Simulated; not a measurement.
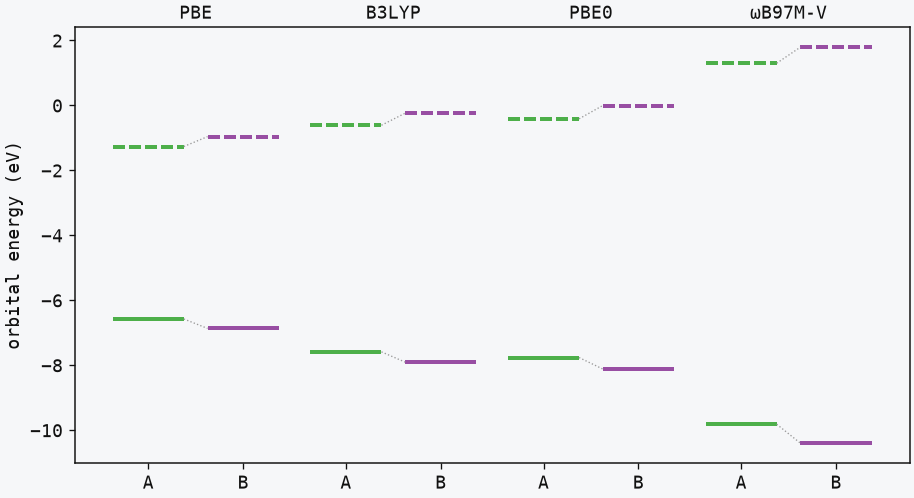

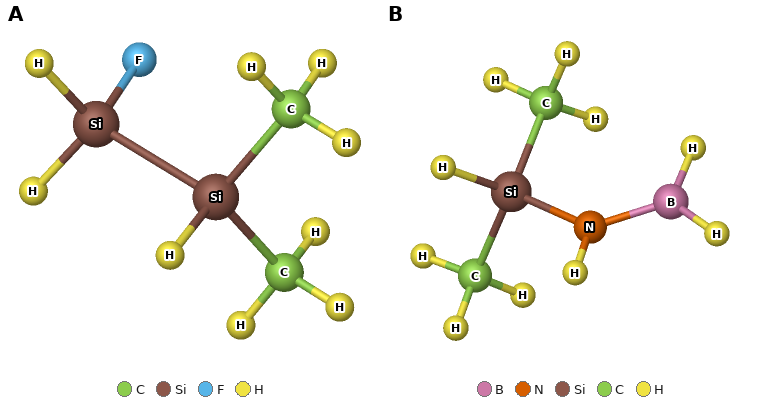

One change: A, C₂H₉FSi₂ (SMILES C[SiH](C)[SiH2]F), becomes B, C₂H₁₀BNSi (SMILES BN[SiH](C)C). SiH₂F (bound through Si) on Si is replaced by BNH₃ (bound through N). HOMO (solid) and LUMO (dashed) computed in def2-TZVPP at PBE0-D4/def2-TZVP geometries, both minima by their frequencies, gas phase. Empty levels above zero depend strongly on the basis.

Question: What does the change do to HOMO and LUMO?

Answer: PBE: the HOMO falls by 0.29 eV, the LUMO rises by 0.30 eV, and the separation goes from 5.31 to 5.91 eV. B3LYP: the HOMO falls by 0.32 eV, the LUMO rises by 0.37 eV, and the separation goes from 6.98 to 7.67 eV. PBE0: the HOMO falls by 0.35 eV, the LUMO rises by 0.41 eV, and the separation goes from 7.35 to 8.11 eV. ωB97M-V: the HOMO falls by 0.58 eV, the LUMO rises by 0.49 eV, and the separation goes from 11.12 to 12.19 eV.

Question: Do the functionals agree on the effect?

Answer: They agree on the direction for both levels; the HOMO shift lies between −0.58 and −0.29 eV and the LUMO shift between 0.30 and 0.49 eV, while the separations themselves differ by up to 6.3 eV between functionals.

Caveats: one conformer of each flexible molecule.
